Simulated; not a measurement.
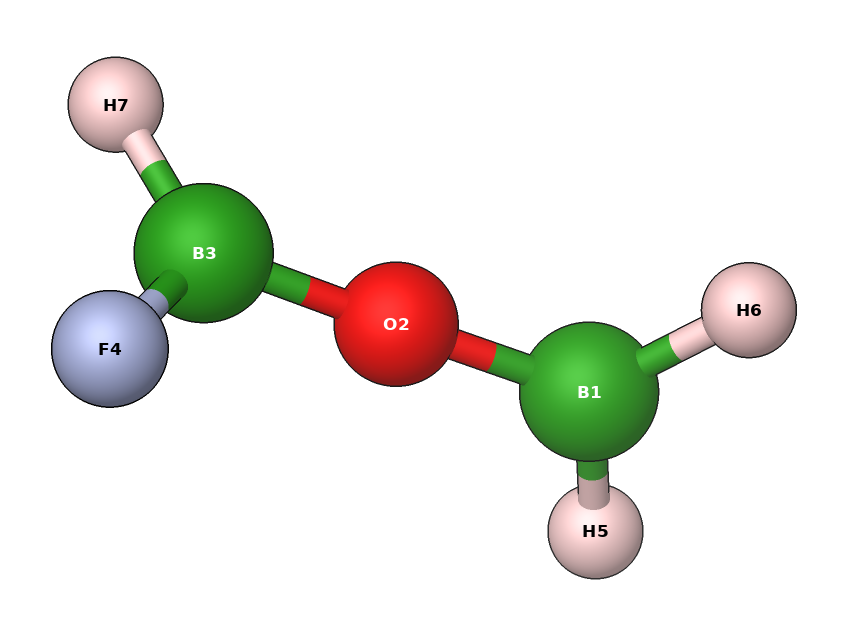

Numbered structure. Computed geometry: PBE-D4/def2-SVP optimisation. No frequency run is at hand to confirm it as a minimum.

Give the bond lengths.

```
 bond  length (Å)
B1–O2       1.345
B1–H5       1.218
B1–H6       1.218
O2–B3       1.345
B3–F4       1.334
B3–H7       1.213
```

The calculation behind this (7 atoms in its input) took 4.5 s of wall time on 2 threads of AMD EPYC 9R45. The host was shared, so the time is rough. The program was a development build.
